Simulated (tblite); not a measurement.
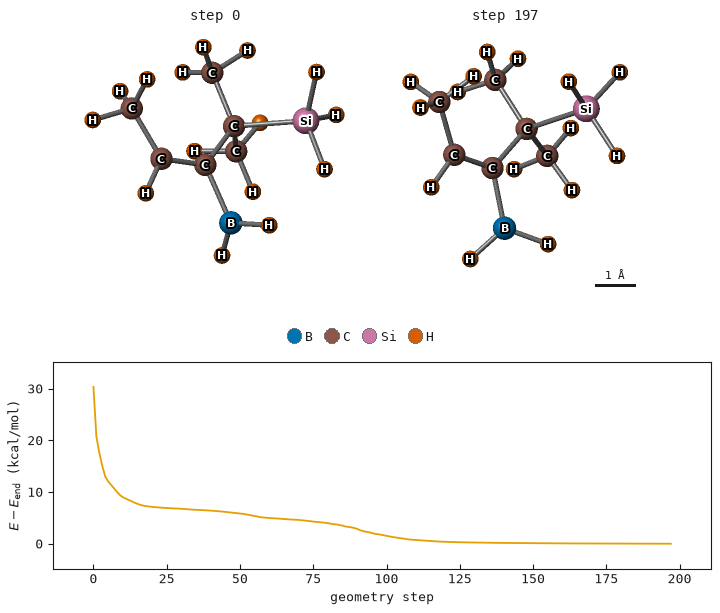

First and last geometry of a relaxation of C$_{6}$H$_{15}$BSi, with the history of the run. The picture is a ball-and-stick view, seen at a tilt.

Method: GFN2-xTB geometry optimisation, gas phase (tblite). 

Question: Read the history and describe the run.

Answer: It converged. An H atom moves most after the best rigid fit: 1.38 Å. Largest moves by element: H 1.38 Å, C 0.63 Å, B 0.60 Å, Si 0.54 Å. Near-neighbour distances that change, for instance: C–C 1.448 → 1.516 Å, C–H 1.154 → 1.089 Å, C–C 1.476 → 1.535 Å, B–C 1.596 → 1.544 Å. Bond angles that change, for instance: C–C–C 121.7° → 112.6°, C–C–C 122.8° → 130.6°, H–C–H 100.6° → 108.4°. Among other motions, groups turn about C–C by about 40°, C–C by about 30°, C–Si by about 30°. The energy falls by 30.3 kcal/mol in 197 geometry steps. The run took 5.5 s on 1 thread of Intel(R) Xeon(R) Processor @ 2.50GHz, on a shared host.
